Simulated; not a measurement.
# BeAl2Tl2: one candidate structure

Where does BeAl2Tl2 go from the start given, YAl2Si2 type (P-3m1, No. 164)?

Computed with an electronic-structure code (DFT PBE, scalar-relativistic, plane waves, PAW, unless a step's input says otherwise).

## Step 1: The starting structure

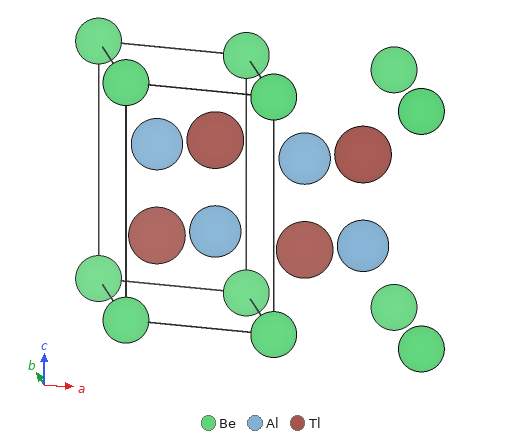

Start, viewed slightly off an axis; beryllium green, aluminium light blue, thallium brown. 2×1×1 cells are drawn. Atoms on the faces are drawn again on the opposite ones.

As a file:

```
Be Al Tl
1.0
     4.28037    0.00000    0.00000
    -2.14018    3.70691    0.00000
     0.00000    0.00000    6.71492
Be Al Tl
1 2 2
Direct
  0.00000 0.00000 0.00000
  0.33333 0.66667 0.64440
  0.66667 0.33333 0.35560
  0.33333 0.66667 0.25990
  0.66667 0.33333 0.74010
```

## Step 2: A first look at the start

Contents of input.yaml:

```yaml
crystal:
  lattice:
    - [4.2803682209, 0.0, 0.0]
    - [-2.1401841105, 3.7069076168, 0.0]
    - [0.0, 0.0, 6.7149209261]
  atoms:
    - { symbol: Be, position: [0.0, 0.0, 0.0] }
    - { symbol: Al, position: [0.3333333333, 0.6666666667, 0.6444] }
    - { symbol: Al, position: [0.6666666667, 0.3333333333, 0.3556] }
    - { symbol: Tl, position: [0.3333333333, 0.6666666667, 0.2599] }
    - { symbol: Tl, position: [0.6666666667, 0.3333333333, 0.7401] }
basis:
  ecutwfc: 420
kpoints:
  mp_grid: { grid: [6, 6, 4] }
hamiltonian:
  xc: pbe
scf:
  occupations: { method: gaussian, width: 0.1 }
  lower_state_search: "off"
output:
  forces: true
  stress: true
  eigenvalues: true
```

Command:

```sh
$ dft run input.yaml --threads 1 --pin off --max-ram 2560MiB --backend cpu --events-out ev --progress --plain --runs-dir out
```

Standard output, shortened:

```text
[...]
SCF converged after 7 iterations
Free energy (F): -24051.377959 eV
[...]
E sigma→0 (E₀):  -24051.371139 eV
Entropy (-TS):   -0.013640 eV (-2.728 meV/atom)
Fermi energy:    8.388028 eV
[...]
--- Forces (eV/Å), atoms counted from 1 ---
  atom   1  Be     0.00000000    -0.00000000     0.00000000
  atom   2  Al     0.00000000     0.00000000     0.69509877
  atom   3  Al     0.00000000    -0.00000000    -0.69509877
  atom   4  Tl    -0.00000000    -0.00000000    -2.91084663
  atom   5  Tl     0.00000000     0.00000000     2.91084663
[...]
--- Stress (GPa, compression-positive) ---
        9.684009       0.000000      -0.000000
        0.000000       9.684009      -0.000000
        0.000000      -0.000000       7.875181
  P = ⅓ Tr σ = 9.0811 GPa (90.811 kbar)
--- Band table (eV; the first three rows and the last of 24) ---
  k-point 0: bands = ["-3.8212", "-3.7418", "-3.7418", "-3.7122", "-3.6971", "-3.6971", "-3.4966", "-3.4966", "-3.4222", "-3.4222", "-2.4209", "0.4722", "3.2387", "8.4672", "8.4672", "9.3161", "10.1174", "10.1174", "10.9261", "11.3629", "11.6206", "11.6206"]
[...]
```

Wall time 3.5 s (1 thread of Arm Neoverse V1, shared host); peak memory 0.35 GiB.

From the probe: pressure 9.1 GPa, largest force 2.91 eV/Å, gap on this mesh none (metal). With stress or forces this large, a rough relaxation on a coarse mesh goes ahead of the careful one.

## Step 3: A loose first relaxation

input.yaml, as its differences from that of step 2:

```diff
@@ -24 +24,6 @@
   eigenvalues: true
+relax:
+  adjacent_minimum: "off"
+  f_tol: 0.04
+  max_steps: 70
+  cell: { stress_tol: 0.4 }
```

Command:

```sh
$ dft run input.yaml --threads 1 --pin off --max-ram 2560MiB --backend cpu --events-out ev --progress --plain --runs-dir out
```

Standard output:

```text
Warning: RAYON_NUM_THREADS=1 ignored (pool sized by the plan → 1); use --threads N
Engine: dft, aarch64-unknown-linux-gnu
Pseudopotentials: kind: paw
Pseudopotential: Be, paw, valence charge 2, recommended cutoff 420 eV (normal), Be.paw
Pseudopotential: Al, paw, valence charge 3, recommended cutoff 420 eV (normal), Al.paw
Pseudopotential: Tl, paw, valence charge 13, recommended cutoff 420 eV (normal), Tl.paw
Functional definition: PBE
  parameter kappa = 0.804
  parameter beta = 0.06672455060314922
  exchange = pbe_x(kappa = kappa, mu = beta*pi^2/3)
  correlation = pbe_c(beta = beta)
Crystal: 5 atoms, lattice volume = 106.545 Å³
Basis set: ecut = 420 eV, 2069 PW (Γ), exchange–correlation on 60×60×90 points (8 copies of the dense FFT grid, shifted against one another)
Bands: 22, of which v1, the nominal top of the filled ones, is band 17 counted from 1 (16 counted from 0)
Symmetry: 12 space group operations
Space group: P-3m1 (ITA 164), of the structure as read, at distance tolerance 4.7e-5 Å
k-points: 24 of 144
Non-local potential: Be, projectors of the file, l = 0: 2, l = 1: 2, l = 2: 1
Non-local potential: Al, projectors of the file, l = 0: 2, l = 1: 2, l = 2: 1
Non-local potential: Tl, projectors of the file, l = 0: 2, l = 1: 2, l = 2: 2, l = 3: 1
PAW form: soft (Blöchl's): semilocal exchange-correlation on the pseudo side does not see the compensation charge
PAW one-centre angular grid: Be, 110 points (default); XC on 64 Gauss nodes
PAW one-centre angular grid: Al, 110 points (default); XC on 64 Gauss nodes
PAW one-centre angular grid: Tl, 590 points (default); XC on 64 Gauss nodes
Initial density: superposition of atomic densities (neutral atoms: chi_scale 0, normalization atom), corrected by the library's trained network
Initial wavefunctions: pseudopotential atomic-orbital guess
Functional: x = pbe(κ = 0.804, μ = 0.2195149727645171), c = pbe(β = 0.06672455060314922)
SCF iter   1: F=—  HF=-24051.378044 eV  |F-HF|=—  |Δ(HF+E_count)|=         —  Δρ=2.51e-3  dr2=1.11e-2  ethr=1.77e-3  ⟨swp⟩=7.8  Hψ=3098  notcnv=0
preconditioner: auto → Kerker (q_TF=auto, 2.255 Å⁻¹)  [metal: Δε(μ)=0.025 eV  Ē_g=11.253 eV  σ=0.100 eV  W_gap=0.14  n_scr=22 (ndim 8)  ℏωp=21.0 eV  f_vac=0.000  D(μ)=2.79/eV (n_scr^D=22)]
SCF iter   2: F=—  HF=-24051.377810 eV  |F-HF|=—  |Δ(HF+E_count)|=   2.34e-4  Δρ=1.42e-3  dr2=2.99e-3  ethr=3.26e-5  ⟨swp⟩=1.6  Hψ=816  notcnv=0
SCF iter   3: F=—  HF=-24051.378002 eV  |F-HF|=—  |Δ(HF+E_count)|=   1.93e-4  Δρ=4.41e-4  dr2=4.61e-4  ethr=8.78e-6  ⟨swp⟩=2.4  Hψ=919  notcnv=0
SCF iter   4: F=—  HF=-24051.377998 eV  |F-HF|=—  |Δ(HF+E_count)|=   4.72e-6  Δρ=1.47e-4  dr2=7.35e-5  ethr=1.36e-6  ⟨swp⟩=1.9  Hψ=563  notcnv=0
SCF iter   5: F=—  HF=-24051.377956 eV  |F-HF|=—  |Δ(HF+E_count)|=   4.17e-5  Δρ=5.84e-5  dr2=8.75e-6  ethr=2.16e-7  ⟨swp⟩=2.1  Hψ=600  notcnv=0
SCF iter   6: F=—  HF=-24051.377959 eV  |F-HF|=—  |Δ(HF+E_count)|=   2.66e-6  Δρ=1.92e-5  dr2=9.03e-7  ethr=2.57e-8  ⟨swp⟩=2.8  Hψ=878  notcnv=0
SCF iter   7: F=-24051.377959 eV  HF=-24051.377959 eV  |F-HF|=3.67e-8  |Δ(HF+E_count)|=   3.82e-7  Δρ=6.69e-6  dr2=7.72e-8  ethr=2.94e-10  ⟨swp⟩=5.2  Hψ=2485  notcnv=0
SCF 1 converged in 7 iterations: F = -24051.377959 eV  dr2 = 7.72e-8
relax step   1: F+E_penalty+E_count = -24051.37795909 eV  Δ(F+E_penalty+E_count) = +0.000e0 eV  max|allowed force component| = 2.911e0 eV/Å  Δτ_max = 0.0000 Å  P = +9.081 GPa  Ω = 106.545 Å³  (7 SCF iters, dr2 threshold 1.00e-7 eV, accepted)
Crystal: 5 atoms, lattice volume = 110.822 Å³
Basis set: ecut = 420 eV, 2213 PW (Γ), exchange–correlation on 60×60×90 points (8 copies of the dense FFT grid, shifted against one another)
Initial density: handed on by an earlier stage of this run
Initial wavefunctions: those handed on with the density
iter 1 solved again at ethr=5.72e-4 eV; its pass at ethr=3.10e-3 eV (dr2=1.94e-1 eV) is discarded
SCF iter   1: F=—  HF=-24052.427580 eV  |F-HF|=—  |Δ(HF+E_count)|=         —  Δρ=1.05e-2  dr2=1.93e-1  ethr=5.72e-4  ⟨swp⟩=1.0  Hψ=3372  notcnv=0
preconditioner: auto → Kerker (q_TF=auto, 2.241 Å⁻¹)  [metal: Δε(μ)=0.098 eV  Ē_g=11.008 eV  σ=0.100 eV  W_gap=0.42  n_scr=22 (ndim 8)  ℏωp=20.6 eV  f_vac=0.002  D(μ)=2.92/eV (n_scr^D=22)]
SCF iter   2: F=—  HF=-24052.396967 eV  |F-HF|=—  |Δ(HF+E_count)|=   3.06e-2  Δρ=5.50e-3  dr2=5.84e-2  ethr=5.67e-4  ⟨swp⟩=1.0  Hψ=528  notcnv=0
SCF iter   3: F=—  HF=-24052.387143 eV  |F-HF|=—  |Δ(HF+E_count)|=   9.82e-3  Δρ=7.00e-4  dr2=1.96e-3  ethr=1.72e-4  ⟨swp⟩=1.9  Hψ=594  notcnv=0
SCF iter   4: F=—  HF=-24052.386904 eV  |F-HF|=—  |Δ(HF+E_count)|=   2.39e-4  Δρ=1.91e-4  dr2=9.75e-5  ethr=5.76e-6  ⟨swp⟩=2.0  Hψ=634  notcnv=0
SCF iter   5: F=—  HF=-24052.386841 eV  |F-HF|=—  |Δ(HF+E_count)|=   6.23e-5  Δρ=5.71e-5  dr2=6.54e-6  ethr=2.87e-7  ⟨swp⟩=2.9  Hψ=893  notcnv=0
SCF iter   6: F=—  HF=-24052.386841 eV  |F-HF|=—  |Δ(HF+E_count)|=   7.66e-7  Δρ=1.36e-5  dr2=6.02e-7  ethr=1.47e-9  ⟨swp⟩=7.1  Hψ=2708  notcnv=0
SCF iter   7: F=-24052.386841 eV  HF=-24052.386840 eV  |F-HF|=1.82e-8  |Δ(HF+E_count)|=   5.31e-8  Δρ=4.27e-6  dr2=3.63e-8  ethr=1.47e-9  ⟨swp⟩=4.0  Hψ=1541  notcnv=0
SCF 2 converged in 7 iterations: F = -24052.386841 eV  dr2 = 3.63e-8
relax step   2: F+E_penalty+E_count = -24052.38684051 eV  Δ(F+E_penalty+E_count) = -1.009e0 eV  max|allowed force component| = 1.441e0 eV/Å  Δτ_max = 0.1948 Å  P = +2.994 GPa  Ω = 110.822 Å³  energy of the carried Pulay correction = -1.297e-3 eV  (7 SCF iters, dr2 threshold 5.00e-7 eV, accepted)
Crystal: 5 atoms, lattice volume = 110.667 Å³
iter 1 solved again at ethr=2.61e-4 eV; its pass at ethr=3.10e-3 eV (dr2=8.89e-2 eV) is discarded
SCF iter   1: F=—  HF=-24052.875155 eV  |F-HF|=—  |Δ(HF+E_count)|=         —  Δρ=8.51e-3  dr2=9.02e-2  ethr=2.61e-4  ⟨swp⟩=1.0  Hψ=3268  notcnv=0
preconditioner: auto → Kerker (q_TF=auto, 2.241 Å⁻¹)  [metal: Δε(μ)=0.044 eV  Ē_g=10.816 eV  σ=0.100 eV  W_gap=0.23  n_scr=22 (ndim 8)  ℏωp=20.6 eV  f_vac=0.000  D(μ)=2.51/eV (n_scr^D=22)]
SCF iter   2: F=—  HF=-24052.861521 eV  |F-HF|=—  |Δ(HF+E_count)|=   1.36e-2  Δρ=4.60e-3  dr2=2.65e-2  ethr=2.61e-4  ⟨swp⟩=1.1  Hψ=530  notcnv=0
SCF iter   3: F=—  HF=-24052.857142 eV  |F-HF|=—  |Δ(HF+E_count)|=   4.38e-3  Δρ=4.90e-4  dr2=5.20e-4  ethr=7.80e-5  ⟨swp⟩=1.9  Hψ=577  notcnv=0
SCF iter   4: F=—  HF=-24052.857102 eV  |F-HF|=—  |Δ(HF+E_count)|=   4.04e-5  Δρ=1.39e-4  dr2=4.25e-5  ethr=1.53e-6  ⟨swp⟩=2.0  Hψ=625  notcnv=0
SCF iter   5: F=—  HF=-24052.857121 eV  |F-HF|=—  |Δ(HF+E_count)|=   1.95e-5  Δρ=4.09e-5  dr2=3.06e-6  ethr=1.25e-7  ⟨swp⟩=3.0  Hψ=957  notcnv=0
SCF iter   6: F=-24052.857121 eV  HF=-24052.857121 eV  |F-HF|=8.63e-8  |Δ(HF+E_count)|=   3.08e-7  Δρ=1.21e-5  dr2=2.25e-7  ethr=1.47e-9  ⟨swp⟩=6.1  Hψ=2532  notcnv=0
SCF 3 converged in 6 iterations: F = -24052.857121 eV  dr2 = 2.25e-7
relax step   3: F+E_penalty+E_count = -24052.85712148 eV  Δ(F+E_penalty+E_count) = -4.703e-1 eV  max|allowed force component| = 7.521e-1 eV/Å  Δτ_max = 0.1949 Å  P = +1.073 GPa  Ω = 110.667 Å³  energy of the carried Pulay correction = -1.251e-3 eV  (6 SCF iters, dr2 threshold 5.00e-7 eV, accepted)
[... 12 lines left out ...]
relax step   4: F+E_penalty+E_count = -24053.14274747 eV  Δ(F+E_penalty+E_count) = -2.856e-1 eV  max|allowed force component| = 4.528e-1 eV/Å  Δτ_max = 0.1933 Å  P = +0.073 GPa  Ω = 110.643 Å³  energy of the carried Pulay correction = -1.244e-3 eV  (7 SCF iters, dr2 threshold 5.00e-7 eV, accepted)
[... 10 lines left out ...]
relax step   5: F+E_penalty+E_count = -24053.36146531 eV  Δ(F+E_penalty+E_count) = -2.187e-1 eV  max|allowed force component| = 2.525e-1 eV/Å  Δτ_max = 0.1515 Å  P = -0.175 GPa  Ω = 111.296 Å³  energy of the carried Pulay correction = -1.438e-3 eV  (6 SCF iters, dr2 threshold 5.00e-7 eV, accepted)
[... 11 lines left out ...]
relax step   6: F+E_penalty+E_count = -24053.39858488 eV  Δ(F+E_penalty+E_count) = -3.712e-2 eV  max|allowed force component| = 1.308e-1 eV/Å  Δτ_max = 0.1343 Å  P = +0.291 GPa  Ω = 112.061 Å³  energy of the carried Pulay correction = -1.664e-3 eV  (6 SCF iters, dr2 threshold 5.00e-7 eV, accepted)
[... 11 lines left out ...]
relax step   7: F+E_penalty+E_count = -24053.40614028 eV  Δ(F+E_penalty+E_count) = -7.555e-3 eV  max|allowed force component| = 3.980e-2 eV/Å  Δτ_max = 0.0168 Å  P = -0.507 GPa  Ω = 113.765 Å³  energy of the carried Pulay correction = -2.161e-3 eV  (6 SCF iters, dr2 threshold 5.00e-7 eV, accepted)
[... 10 lines left out ...]
relax step   8: F+E_penalty+E_count = -24053.40919113 eV  Δ(F+E_penalty+E_count) = -3.051e-3 eV  max|allowed force component| = 2.884e-2 eV/Å  Δτ_max = 0.0071 Å  P = -0.108 GPa  Ω = 112.560 Å³  energy of the carried Pulay correction = -1.810e-3 eV  (5 SCF iters, dr2 threshold 5.00e-7 eV, accepted)
Basis set: ecut = 420 eV, 2191 PW (Γ), exchange–correlation on 60×60×100 points (8 copies of the dense FFT grid, shifted against one another)
Initial wavefunctions: pseudopotential atomic-orbital guess (no wavefunctions were taken with the density)
iter 1 solved again at ethr=1.87e-6 eV; its pass at ethr=3.10e-3 eV (dr2=6.35e-4 eV) is discarded
SCF iter   1: F=—  HF=-24053.413261 eV  |F-HF|=—  |Δ(HF+E_count)|=         —  Δρ=1.12e-4  dr2=2.06e-6  ethr=1.87e-6  ⟨swp⟩=2.2  Hψ=3934  notcnv=0
eigensolver tolerance schedule: the retry pair's looser diagonalisation over-reported the residual by 307.19 of it (diagonalisation noise at 0.23 of the residual, at the tolerance the schedule requests for it); recorded, not acted on — ethr = c·dr2/N_el stays at c = 1.0e-1
preconditioner: auto → Resta (q_TF=auto, 2.235 Å⁻¹)  ε∞=4.7  [insulator: Δε(μ)=0.119 eV  Ē_g=10.574 eV  σ=0.100 eV  W_gap=0.57  n_scr=22 (ndim 8)  ℏωp=20.4 eV  f_vac=0.000  D(μ)=2.03/eV (n_scr^D=10)  ε∞_Penn≈4.7]
SCF iter   2: F=—  HF=-24053.413368 eV  |F-HF|=—  |Δ(HF+E_count)|=   1.07e-4  Δρ=5.93e-5  dr2=5.13e-7  ethr=6.06e-9  ⟨swp⟩=2.0  Hψ=850  notcnv=0
SCF iter   3: F=—  HF=-24053.413376 eV  |F-HF|=—  |Δ(HF+E_count)|=   7.90e-6  Δρ=1.85e-5  dr2=1.07e-7  ethr=1.51e-9  ⟨swp⟩=2.3  Hψ=817  notcnv=0
SCF iter   4: F=-24053.413377 eV  HF=-24053.413377 eV  |F-HF|=1.47e-9  |Δ(HF+E_count)|=   7.84e-7  Δρ=1.19e-6  dr2=1.66e-9  ethr=9.41e-12  ⟨swp⟩=3.6  Hψ=2439  notcnv=0
SCF 9 converged in 4 iterations: F = -24053.413377 eV  dr2 = 1.66e-9
relax step   9: F+E_penalty+E_count = -24053.41337686 eV  Δ(F+E_penalty+E_count) = -4.186e-3 eV  max|allowed force component| = 2.865e-2 eV/Å  Δτ_max = 0.0000 Å  P = -0.076 GPa  Ω = 112.560 Å³  stress off target by 1.53e-1 GPa  SCF on the basis re-selected at this cell (its energy is not comparable with the rows above)  (4 SCF iters)
basis re-selected at this cell: Δ(F+E_penalty+E_count) = -4.186e-3 eV, ΔP = +0.032 GPa vs the last step (what re-selecting the basis moved, of the pressure what is left beyond the Pulay correction that the steps carried, after the strain that the cell walked since its last selection, with what the two solves' SCF thresholds leave and, on support functions, any second-order correction that the steps lacked; it is no measure of the basis error at this ecutwfc). The dense FFT grid was sized anew with the basis: this SCF ran on 30×30×50 points, the steps before it on 30×30×45, so part of this shift can come from that change (see relax.cell in the input reference). This SCF's stress stands 1.53e-1 GPa from its target on what of the cell is left free (relax.cell.stress_tol is 4.00e-1 GPa) and its largest allowed force component is 2.87e-2 eV/Å (relax.f_tol is 4.00e-2 eV/Å): within both
SCF converged after 4 iterations
Free energy (F): -24053.413377 eV
Harris-Foulkes:  -24053.413377 eV  (|F-HF|=1.47e-9)
Internal energy: -24053.403236 eV  (E = F + TS)
E sigma→0 (E₀):  -24053.408306 eV
Entropy (-TS):   -0.010141 eV (-2.028 meV/atom)
Fermi energy:    7.651368 eV
--- Per-component energies (eV) ---
  E_band       = -23.315657
  E_kinetic    = 726.728659
  E_local      = -2400.193251  (includes V_loc(G=0)·N_el)
  E_nonlocal   = 659.897891
  E_hartree    = 952.872889
  E_xc         = -555.424547
  E_vxc        = -356.640425  (∫ρ·V_xc dr)
  E_paw        = -21325.334986  (= ΣΔE_a)
  E_vpaw       = -558.854392  (= ΣTr[D̂ρ^β])
  E_aug_tail   = 0.000062  (compensation charges beyond the density's cutoff)
  E_ewald      = -2111.949953
  E_smearing   = -0.010141  (= −TS)
  E_closure    = 0.000000  (closes the sum)
  Σ components = -24053.413377   (vs F -24053.413377, Δ=0.00e0)
--- Forces (eV/Å), atoms counted from 1 ---
  atom   1  Be     0.00000000     0.00000000     0.00000000
  atom   2  Al     0.00000000    -0.00000000     0.00679579
  atom   3  Al    -0.00000000     0.00000000    -0.00679579
  atom   4  Tl    -0.00000000     0.00000000     0.02865356
  atom   5  Tl     0.00000000     0.00000000    -0.02865356
  max |Σ_I F_I| component: 2.31e-17 eV/Å
--- Stress (GPa, compression-positive) ---
       -0.153375      -0.000000       0.000000
       -0.000000      -0.153375      -0.000000
        0.000000      -0.000000       0.078023
  P = ⅓ Tr σ = -0.0762 GPa (-0.762 kbar)
--- Band table (eV; the first three rows and the last of 24) ---
  k-point 0: bands = ["-3.9305", "-3.9305", "-3.9048", "-3.8729", "-3.8729", "-3.7596", "-3.7500", "-3.7500", "-3.5639", "-3.5639", "-2.1391", "0.5487", "0.9586", "8.3214", "8.7317", "8.7317", "9.0066", "9.6954", "9.6954", "10.7336", "11.8087", "11.8087"]
  k-point 1: bands = ["-3.9320", "-3.9320", "-3.9134", "-3.8721", "-3.8721", "-3.7486", "-3.7486", "-3.7433", "-3.5645", "-3.5645", "-1.9767", "-0.5028", "2.3443", "6.4591", "8.7385", "8.7385", "9.8659", "9.8659", "10.1430", "11.0295", "11.3854", "11.3854"]
  k-point 2: bands = ["-3.9335", "-3.9335", "-3.9204", "-3.8715", "-3.8715", "-3.7472", "-3.7472", "-3.7288", "-3.5651", "-3.5651", "-1.6194", "-1.2222", "3.8666", "4.6991", "8.7451", "8.7451", "10.2047", "10.2047", "10.3883", "10.7252", "10.7252", "11.2444"]
  k-point 23: bands = ["-4.0283", "-3.8933", "-3.8933", "-3.8151", "-3.8151", "-3.7899", "-3.7302", "-3.6285", "-3.6285", "-3.6075", "1.2069", "1.2069", "2.8510", "2.8510", "4.1889", "4.9568", "7.8947", "7.8947", "8.3958", "8.3958", "8.5593", "10.9955"]
--- Relaxed structure (8 steps of the walk, 8 accepted, 1 SCFs on fresh bases) ---
  F+E_penalty+E_count = -24053.41337686 eV   max|allowed force component| = 2.865e-2 eV/Å   (the final SCF, on the basis selected at the relaxed cell)
  cell:  # Å, volume = 112.5596 Å³
    - [4.168978243969573, 2.811634945642784e-11, 2.434473511204789e-33]
    - [-2.0844891220091357, 3.6104410670882316, 1.192267136414698e-33]
    - [3.8191333737578356e-33, 4.36472385572324e-33, 7.478126130059061]
  atoms:
    - { symbol: Be, position: [4.7927491152856544e-35, -1.8011123639223247e-34, -8.266836176058814e-19] }
    - { symbol: Al, position: [0.3333333333333332, 0.6666666666666666, 0.5806847568776597] }
    - { symbol: Al, position: [0.6666666666666667, 0.3333333333333333, 0.41931524312234014] }
    - { symbol: Tl, position: [0.3333333333333332, 0.6666666666666666, 0.16910077442667534] }
    - { symbol: Tl, position: [0.6666666666666667, 0.3333333333333333, 0.8308992255733249] }
```

Wall time 33 s (1 thread of Arm Neoverse V1, shared host); peak memory 0.38 GiB.

The steps of the relaxation:

```csv
step,energy from step 1 (eV/cell),largest force component (eV/Å),pressure (GPa),volume (Å³)
1,0.0000,2.9108,9.08,106.55
2,-1.0089,1.4409,2.99,110.82
3,-1.4792,0.7521,1.07,110.67
4,-1.7648,0.4528,0.07,110.64
5,-1.9835,0.2525,-0.18,111.30
6,-2.0206,0.1308,0.29,112.06
7,-2.0282,0.0398,-0.51,113.77
8,-2.0312,0.0288,-0.11,112.56
9,-2.0354,0.0287,-0.08,112.56
```

Step 1 is the start. Step 9 repeats the geometry before it on a plane-wave basis chosen anew for that cell, so its energy need not be comparable with the rows above.

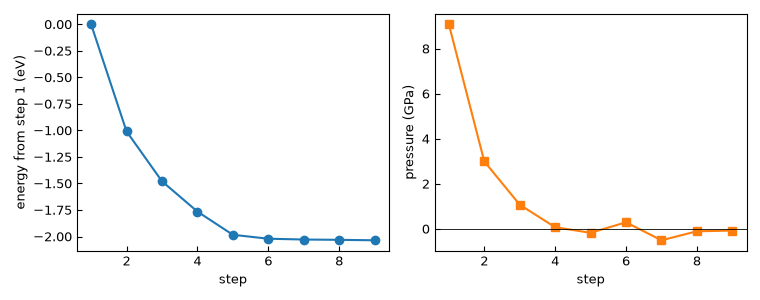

Energy and pressure along the relaxation.

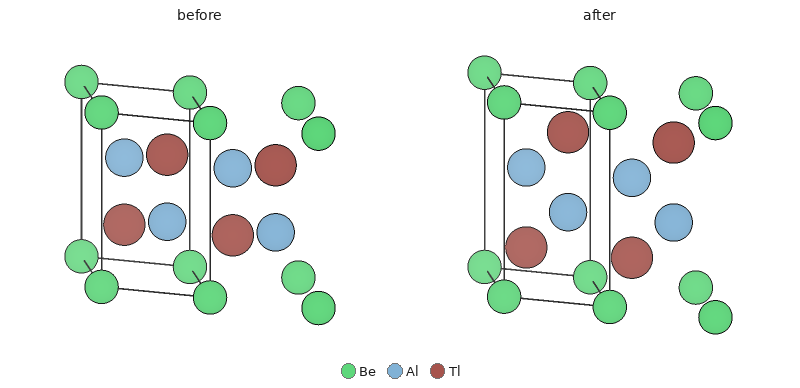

Before and after, at one scale.

|  | before | after | change |
| --- | --- | --- | --- |
| a (Å) | 4.280 | 4.169 | -2.6 % |
| b (Å) | 4.280 | 4.169 | -2.6 % |
| c (Å) | 6.715 | 7.478 | +11.4 % |
| volume (Å³/atom) | 21.31 | 22.51 | +5.6 % |
| shortest distance (Å) | 2.553 | 2.693 | +5.4 % |
| space group (0.01 Å) | P-3m1 | P-3m1 | same |

Forces and stress were held to the start's 12 operations: a distortion of lower symmetry was not tested.

(Part 1 of 2 ends here.)
